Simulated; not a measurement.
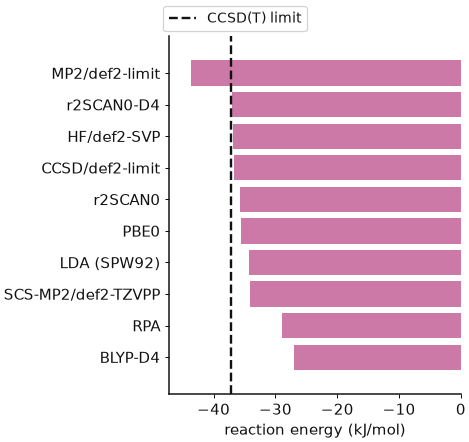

Electronic reaction energy of CH₄ClFOSn (C[O][SnH]([F])[Cl]) + HCl (Cl) → CH₄Cl₂OSn (C[O][SnH]([Cl])[Cl]) + HF (F) (SMILES in brackets) at several levels (functionals in def2-TZVPP unless a basis is named), isolated molecules at PBE0-D4 triple-zeta geometries, minima by their frequencies, no zero-point or thermal terms. The line is frozen-core CCSD(T) at the basis limit (MP2 extrapolated from triple and quadruple zeta, plus CCSD(T) less MP2 in a smaller set). RPA holds a correlation term that converges slowly with the basis, so part of the distance to the limit is basis error. No dispersion term is added to r2SCAN0 and PBE0. The distance of HF/def2-SVP and SCS-MP2/def2-TZVPP to the limit includes basis error. Core potentials past Kr.

Question: What range do the values span, the line included?

Answer: From −43.7 kJ/mol (MP2/def2-limit) to −27.0 kJ/mol (BLYP-D4).

Question: Which level comes closest to the line (CCSD(T) limit), and which misses most?

Answer: Closest r2SCAN0-D4 (−37.1 kJ/mol), against −37.3 kJ/mol; farthest BLYP-D4 (−27.0 kJ/mol).

Known limits of this run: outer-core shells are correlated without core-valence functions, which makes the correlated values less sure; spin-orbit coupling is left out, and with Sn it can shift these values; one conformer of each flexible molecule.
